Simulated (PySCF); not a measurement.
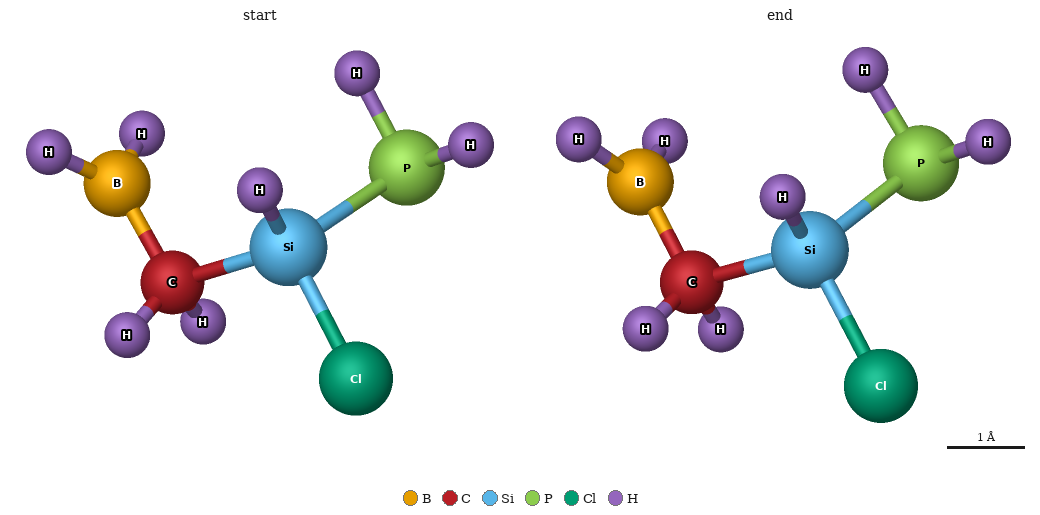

The structure of CH$_{7}$BClPSi before (left) and after (right) a relaxation, at one scale.

A ball-and-stick model, seen from a free direction.

The start comes from GFN2-xTB. Its atoms were then displaced at random by about 0.01 Å.

These are results of PBE0-D3(BJ)/def2-SVP geometry optimisation, gas phase in PySCF 2.14.0, density-fitted response routines, not measurements. 

**Summarise the run.**

Over 10 geometry steps the energy falls by 2.90 kcal/mol. An H atom moves most after the best rigid fit: 0.21 Å. By element the largest moves are H 0.21 Å, Cl 0.18 Å, P 0.09 Å, B 0.09 Å, Si 0.04 Å, C 0.04 Å. Among the contacts that change: H–P 1.363 → 1.429 Å, Cl–Si 2.040 → 2.077 Å, H–P 1.396 → 1.432 Å, P–Si 2.283 → 2.254 Å. Bond angles that change, for instance: Si–C–H 106.4° → 104.0°. Cost: 59 s on 1 thread of Arm Neoverse V2 (shared host).
